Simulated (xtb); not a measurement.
Frequency calculation of HfH2S2Cl2

The run: frequency calculation of HfH2S2Cl2. Method and program: GFN1-xTB (xtb 6.7.1).

The geometry was optimised with GFN1-xTB.

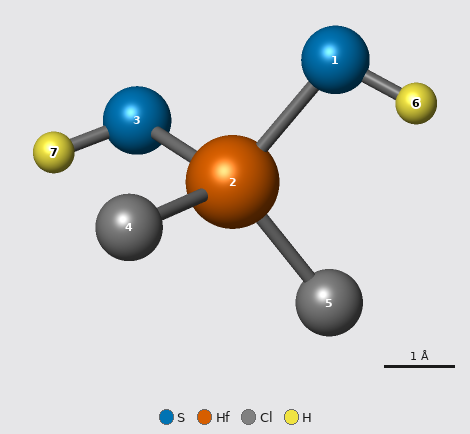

The input geometry (ball-and-stick view, seen at a tilt; atoms are numbered from 1 in the order of the input). Sticks mark near contacts. Bond lengths as drawn: Cl–Hf 2.31 Å, Hf–S 2.37 Å and H–S 1.32 to 1.33 Å.

**Key numbers**

| quantity | value |
| --- | --- |
| outcome | converged |
| electrons treated | 32 |
| total energy | −18.298631 hartree |
| dispersion energy | −0.004076 hartree |
| basis functions | 54 |
| HOMO | −11.93 eV |
| LUMO | −9.46 eV |
| zero-point energy | 0.018563 hartree |
| dipole moment | 0.59 D |
| wavenumbers, lowest and highest | 51 and 2593 cm⁻¹ |
| hardware | 1 thread of Intel Xeon @ 2.50GHz (Skylake/Cascade Lake), 189 GiB of memory available, shared host |
| wall time | 1.4 s |
| peak memory | 0.071 GiB |

Settings chosen away from the usual ones: method = gfn1-xtb; task = frequencies; x = {"hess_step": 0.05}; geo = {"prev": "A"}. These settings are looser than, or depart from, a standard set-up, so the numbers are not reference values for this system.

**Input (mol.xyz)**
```
7

S     -0.192843     1.486123     1.633479
Hf    -0.034228     0.075733    -0.269572
S      0.507614    -2.075047     0.577206
Cl     1.684889     0.565702    -1.737446
Cl    -2.101035     0.254389    -1.292251
H     -1.281601     2.195572     1.374910
H      1.417205    -2.502462    -0.286325
```

**File input.inp**
```
$hess
   step=0.05
$end
```

Launched with:
```bash
xtb mol.xyz -I input.inp --gfn 1 --hess --uhf 0 > xtb.out 2> xtb.err
```

**The program's output**
```
* xtb version 6.7.1
   ID    Z sym.   atoms
    1   16 S      1, 3
    2   72 Hf     2
    3   17 Cl     4, 5
    4    1 H      6, 7

           -------------------------------------------------
          |                Calculation Setup                |
           -------------------------------------------------

          program call               : xtb mol.xyz -I input.inp --gfn 1 --hess --uhf 0
          coordinate file            : mol.xyz
          omp threads                :                     1

           -------------------------------------------------
          |                 G F N 1 - x T B                 |
           -------------------------------------------------

      * Hamiltonian:
        H0-scaling (s, p, d)           1.850000    2.250000    2.000000
        zeta-weighting                 0.000000
      * Dispersion:
        s8                             2.400000
        a1                             0.630000
        a2                             5.000000
        s9                             0.000000
      * Repulsion:
        kExp                           1.500000
        rExp                           1.000000
      * Coulomb:
        alpha                          2.000000
        third order                    atomic
        anisotropic                    false
      * Halogen bond correction:
        rad-scale                      1.300000
        damping                        0.440000

          ...................................................
          :                      SETUP                      :
          :.................................................:
          :  # basis functions                  54          :
          :  # atomic orbitals                  49          :
          :  # shells                           19          :
          :  # electrons                        32          :
          :  # halogen bonds                     4          :
          :  max. iterations                   250          :
          :  Hamiltonian                  GFN1-xTB          :
          :  restarted?                      false          :
          :  GBSA solvation                  false          :
          :  PC potential                    false          :
          :  electronic temp.          300.0000000     K    :
          :  accuracy                    1.0000000          :
          :  -> integral cutoff          0.2500000E+02      :
          :  -> integral neglect         0.1000000E-07      :
          :  -> SCF convergence          0.1000000E-05 Eh   :
          :  -> wf. convergence          0.2000000E-04 e    :
          :  Broyden damping             0.4000000          :
          :  net charge                          0          :
          :  unpaired electrons                  0          :
          ...................................................

 iter      E             dE          RMSdq      gap      omega  full diag
   1    -18.3366067 -0.183366E+02  0.626E+00    1.94       0.0  T
   2    -18.3208233  0.157834E-01  0.484E+00    3.16       1.0  T
   3    -18.1650017  0.155822E+00  0.460E+00    1.41       1.0  T
   4    -18.3452821 -0.180280E+00  0.135E+00    2.92       1.0  T
   5    -18.3590305 -0.137484E-01  0.356E-01    2.56       1.0  T
   6    -18.3595691 -0.538616E-03  0.174E-01    2.41       1.0  T
   7    -18.3597741 -0.205034E-03  0.571E-02    2.48       1.0  T
   8    -18.3597950 -0.208242E-04  0.161E-02    2.46       2.3  T
   9    -18.3597968 -0.181629E-05  0.494E-03    2.46       7.7  T
  10    -18.3597969 -0.173036E-06  0.485E-04    2.46      77.9  T
  11    -18.3597969 -0.124761E-08  0.250E-04    2.46     151.0  T
  12    -18.3597969 -0.451660E-09  0.979E-06    2.46    3861.6  T
  13    -18.3597969 -0.706990E-12  0.919E-08    2.46  100000.0  T

   *** convergence criteria satisfied after 13 iterations ***

         #    Occupation            Energy/Eh            Energy/eV
      -------------------------------------------------------------
         1        2.0000           -0.9472921             -25.7771
       ...           ...                  ...                  ...
        10        2.0000           -0.5036402             -13.7047
        11        2.0000           -0.4967917             -13.5184
        12        2.0000           -0.4963025             -13.5051
        13        2.0000           -0.4605841             -12.5331
        14        2.0000           -0.4440449             -12.0831
        15        2.0000           -0.4404681             -11.9857
        16        2.0000           -0.4383138             -11.9271 (HOMO)
        17                         -0.3477792              -9.4636 (LUMO)
        18                         -0.3411952              -9.2844
        19                         -0.3236310              -8.8064
        20                         -0.3143640              -8.5543
        21                         -0.3040831              -8.2745
       ...                                ...                  ...
        49                          0.6976371              18.9837
      -------------------------------------------------------------
                  HL-Gap            0.0905346 Eh            2.4636 eV
             Fermi-level           -0.3930465 Eh          -10.6953 eV

 SCC (total)                   0 d,  0 h,  0 min,  0.036 sec
 SCC setup                      ...        0 min,  0.000 sec (  0.435%)
 Dispersion                     ...        0 min,  0.000 sec (  0.176%)
 classical contributions        ...        0 min,  0.000 sec (  0.091%)
 integral evaluation            ...        0 min,  0.008 sec ( 22.621%)
 iterations                     ...        0 min,  0.012 sec ( 33.242%)
 molecular gradient             ...        0 min,  0.015 sec ( 41.333%)
 printout                       ...        0 min,  0.001 sec (  2.014%)

         :::::::::::::::::::::::::::::::::::::::::::::::::::::
         ::                     SUMMARY                     ::
         :::::::::::::::::::::::::::::::::::::::::::::::::::::
         :: total energy             -18.298631316962 Eh    ::
         :: gradient norm              0.000070491278 Eh/a0 ::
         :: HOMO-LUMO gap              2.463571256332 eV    ::
         ::.................................................::
         :: SCC energy               -18.359796943341 Eh    ::
         :: -> electrostatic           0.104614996195 Eh    ::
         :: repulsion energy           0.065241844936 Eh    ::
         :: dispersion energy         -0.004076218557 Eh    ::
         :: halogen bond corr.         0.000000000000 Eh    ::
         :: add. restraining           0.000000000000 Eh    ::
         :: total charge               0.000000000000 e     ::
         :::::::::::::::::::::::::::::::::::::::::::::::::::::

           -------------------------------------------------
          |                Numerical Hessian                |
           -------------------------------------------------
step length          :   0.05000
SCC accuracy         :   0.30000
Hessian scale factor :   1.00000
frozen atoms in %    :   0.00000    0
RMS gradient         :   0.00007
estimated CPU  time      0.02 min

writing file <hessian>.

 projected vibrational frequencies (cm⁻¹)
eigval :       -0.00    -0.00    -0.00    -0.00     0.00     0.00
eigval :       50.81    66.51    71.32    79.27    82.13    92.61
eigval :      157.53   325.62   347.95   368.52   380.52   469.96
eigval :      470.93  2591.00  2593.47
           -------------------------------------------------
          |                Property Printout                |
           -------------------------------------------------

    * Orbital Energies and Occupations

         #    Occupation            Energy/Eh            Energy/eV
      -------------------------------------------------------------
         1        2.0000           -0.9472921             -25.7771
       ...           ...                  ...                  ...
         4        2.0000           -0.8833165             -24.0363
         5        2.0000           -0.5583140             -15.1925
         6        2.0000           -0.5432302             -14.7820
         7        2.0000           -0.5421458             -14.7525
         8        2.0000           -0.5119462             -13.9308
         9        2.0000           -0.5064191             -13.7804
        10        2.0000           -0.5036402             -13.7047
        11        2.0000           -0.4967917             -13.5184
        12        2.0000           -0.4963025             -13.5051
        13        2.0000           -0.4605841             -12.5331
        14        2.0000           -0.4440449             -12.0831
        15        2.0000           -0.4404681             -11.9857
        16        2.0000           -0.4383138             -11.9271 (HOMO)
        17                         -0.3477792              -9.4636 (LUMO)
        18                         -0.3411952              -9.2844
        19                         -0.3236310              -8.8064
        20                         -0.3143640              -8.5543
        21                         -0.3040831              -8.2745
        22                         -0.1570050              -4.2723
        23                         -0.1550069              -4.2180
        24                         -0.0979937              -2.6665
        25                         -0.0952762              -2.5926
        26                         -0.0690446              -1.8788
        27                         -0.0602401              -1.6392
       ...                                ...                  ...
        49                          0.6976371              18.9837
      -------------------------------------------------------------
                  HL-Gap            0.0905346 Eh            2.4636 eV
             Fermi-level           -0.3930465 Eh          -10.6953 eV

  Mulliken/CM5 charges         n(s)   n(p)   n(d)
     1S    -0.34130 -0.52979   1.802  4.548 -0.009
     2Hf    1.14485  1.58420   0.685  1.173  0.997
     3S    -0.34133 -0.52977   1.802  4.548 -0.009
     4Cl   -0.40149 -0.50119   1.839  5.567 -0.004
     5Cl   -0.40171 -0.50145   1.839  5.567 -0.004
     6H     0.17052  0.23904   0.829  0.000  0.000
     7H     0.17046  0.23897   0.830  0.000  0.000

Wiberg/Mayer (AO) data.
largest (>0.10) Wiberg bond orders for each atom

 ---------------------------------------------------------------------------
     #   Z sym  total        # sym  WBO       # sym  WBO       # sym  WBO
 ---------------------------------------------------------------------------
     1  16 S    2.270 --     2 Hf   1.255     6 H    0.924
     2  72 Hf   4.516 --     1 S    1.255     3 S    1.255     4 Cl   0.967
                             5 Cl   0.967
     3  16 S    2.270 --     2 Hf   1.255     7 H    0.924
     4  17 Cl   1.056 --     2 Hf   0.967
     5  17 Cl   1.056 --     2 Hf   0.967
     6   1 H    0.967 --     1 S    0.924
     7   1 H    0.967 --     3 S    0.924
 ---------------------------------------------------------------------------

Topologies differ in total number of bonds
Writing topology from bond orders to xtbtopo.mol

 dipole moment from electron density (au)
     X       Y       Z
   0.0235  -0.0659   0.2231  total (Debye):    0.594

           -------------------------------------------------
          |               Frequency Printout                |
           -------------------------------------------------
 projected vibrational frequencies (cm⁻¹)
eigval :       -0.00    -0.00    -0.00    -0.00     0.00     0.00
eigval :       50.81    66.51    71.32    79.27    82.13    92.61
eigval :      157.53   325.62   347.95   368.52   380.52   469.96
eigval :      470.93  2591.00  2593.47
 reduced masses (amu)
   1: 43.18   2: 48.50   3: 99.82   4:109.77   5: 82.48   6: 61.73   7: 35.38   8: 38.19
   9: 59.43  10: 56.35  11: 61.14  12: 13.80  13:  4.56  14: 37.90  15: 63.42  16: 55.08
  17: 61.36  18:  5.33  19:  5.36  20:  1.92  21:  1.91
 IR intensities (km·mol⁻¹)
Molecule has the following symmetry elements: (C2)
It seems to be the C2 point group
   1:  0.02   2:  0.01   3:  0.01   4:  0.00   5:  0.00   6:  0.02   7:  0.64   8:  2.04
   9:  4.90  10: 10.48  11: 21.29  12: 75.80  13: 30.81  14: 10.75  15: 67.10  16: 27.80
  17: 47.66  18: 43.52  19: 44.05  20:259.43  21:100.94
 Raman intensities (Ä⁴*amu⁻¹)
   1:  0.00   2:  0.00   3:  0.00   4:  0.00   5:  0.00   6:  0.00   7:  0.00   8:  0.00
   9:  0.00  10:  0.00  11:  0.00  12:  0.00  13:  0.00  14:  0.00  15:  0.00  16:  0.00
  17:  0.00  18:  0.00  19:  0.00  20:  0.00  21:  0.00
 output can be read by thermo (or use thermo option).
 writing <g98.out> molden fake output.
 recommended (thermochemical) frequency scaling factor: 1.0
           -------------------------------------------------
          |             Thermodynamic Functions             |
           -------------------------------------------------

c2  symmetry found (for desy threshold:  0.10E+00) used in thermo

          ...................................................
          :                      SETUP                      :
          :.................................................:
          :  # frequencies                          15      :
          :  # imaginary freq.                       0      :
          :  linear?                             false      :
          :  only rotor calc.                    false      :
          :  symmetry                               c2      :
          :  rotational number                       2      :
          :  scaling factor                  1.0000000      :
          :  rotor cutoff                   50.0000000 cm⁻¹ :
          :  imag. cutoff                  -20.0000000 cm⁻¹ :
          :.................................................:

    mode    ω/cm⁻¹     T·S(HO)/kcal·mol⁻¹    T·S(FR)/kcal·mol⁻¹   T·S(vib)
   ------------------------------------------------------------------------
       1     50.81    -1.42683 ( 51.61%)    -1.05160 ( 48.39%)    -1.24524
       2     66.51    -1.26837 ( 75.79%)    -0.97189 ( 24.21%)    -1.19659
       3     71.32    -1.22734 ( 80.55%)    -0.95119 ( 19.45%)    -1.17362
       4     79.27    -1.16545 ( 86.33%)    -0.91992 ( 13.67%)    -1.13189
       5     82.13    -1.14472 ( 87.92%)    -0.90943 ( 12.08%)    -1.11630
       6     92.61    -1.07455 ( 92.17%)    -0.87383 (  7.83%)    -1.05884
       7    157.53    -0.76900 ( 99.00%)    -0.71652 (  1.00%)    -0.76847
   ------------------------------------------------------------------------

   temp. (K)  partition function   enthalpy   heat capacity  entropy
                                   cal/mol     cal/K/mol   cal/K/mol   J/K/mol
 298.15  VIB  0.796E+04             4559.128     21.338     31.850
         ROT  0.433E+06              888.752      2.981     28.772
         INT  0.345E+10             5447.880     24.319     60.622
         TR   0.542E+28             1481.254      4.968     43.124
         TOT                        6929.1342    29.2872   103.7458   434.0725

       T/K    H(0)-H(T)+PV         H(T)/Eh          T*S/Eh         G(T)/Eh
   ------------------------------------------------------------------------
    298.15    0.110423E-01    0.296051E-01    0.492930E-01   -0.196879E-01
   ------------------------------------------------------------------------

         :::::::::::::::::::::::::::::::::::::::::::::::::::::
         ::                  THERMODYNAMIC                  ::
         :::::::::::::::::::::::::::::::::::::::::::::::::::::
         :: total free energy         -18.318319168368 Eh   ::
         ::.................................................::
         :: total energy              -18.298631316962 Eh   ::
         :: zero point energy           0.018562858920 Eh   ::
         :: G(RRHO) w/o ZPVE           -0.038250710326 Eh   ::
         :: G(RRHO) contrib.           -0.019687851406 Eh   ::
         :::::::::::::::::::::::::::::::::::::::::::::::::::::

           -------------------------------------------------
          | TOTAL ENERGY              -18.298631316962 Eh   |
          | TOTAL ENTHALPY            -18.269026179823 Eh   |
          | TOTAL FREE ENERGY         -18.318319168368 Eh   |
          | GRADIENT NORM               0.000070491759 Eh/α |
          | HOMO-LUMO GAP               2.463571223534 eV   |
           -------------------------------------------------

------------------------------------------------------------------------
------------------------------------------------------------------------
 total:
 *  cpu-time:     0 d,  0 h,  0 min,  1.292 sec
 * ratio c/w:     0.991 speedup
 SCF:
 *  cpu-time:     0 d,  0 h,  0 min,  0.036 sec
 * ratio c/w:     0.986 speedup
 analytical hessian:
 *  cpu-time:     0 d,  0 h,  0 min,  1.237 sec
 * ratio c/w:     0.991 speedup
```

**File vibspectrum**
```
$vibrational spectrum
#  mode     symmetry     wave number   IR intensity    selection rules
#                         cm**(-1)      (km*mol⁻¹)        IR
     1                      -0.00         0.00000          -
     2                      -0.00         0.00000          -
     3                      -0.00         0.00000          -
     4                      -0.00         0.00000          -
     5                       0.00         0.00000          -
     6                       0.00         0.00000          -
     7        a             50.81         0.64353         YES
     8        a             66.51         2.04460         YES
     9        a             71.32         4.90491         YES
    10        a             79.27        10.47956         YES
    11        a             82.13        21.29289         YES
    12        a             92.61        75.80220         YES
    13        a            157.53        30.81261         YES
    14        a            325.62        10.75206         YES
    15        a            347.95        67.09946         YES
    16        a            368.52        27.80129         YES
    17        a            380.52        47.65887         YES
    18        a            469.96        43.51664         YES
    19        a            470.93        44.04917         YES
    20        a           2591.00       259.42756         YES
    21        a           2593.47       100.93666         YES
$end
```

**Standard error**
```
normal termination of xtb
```

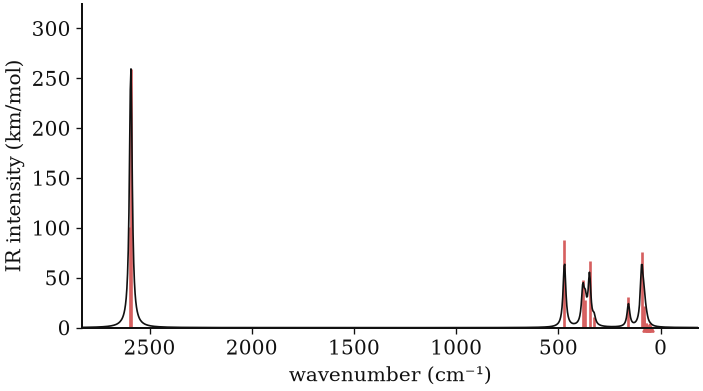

Harmonic infrared spectrum, unscaled: sticks (degenerate modes added up, dark ones marked on the axis) with a Lorentzian envelope of 16 cm⁻¹ full width, scaled to the tallest stick. 15 modes from 51 to 2593 cm⁻¹, none imaginary. The strongest line is at 2591 cm⁻¹ (259 km/mol). All modes, in cm⁻¹ (km/mol): 51 (0.6), 67 (2.0), 71 (4.9), 79 (10.5), 82 (21), 93 (76), 158 (31), 326 (10.8), 348 (67), 369 (28), 381 (48), 470 (44), 471 (44), 2591 (259), 2593 (101).
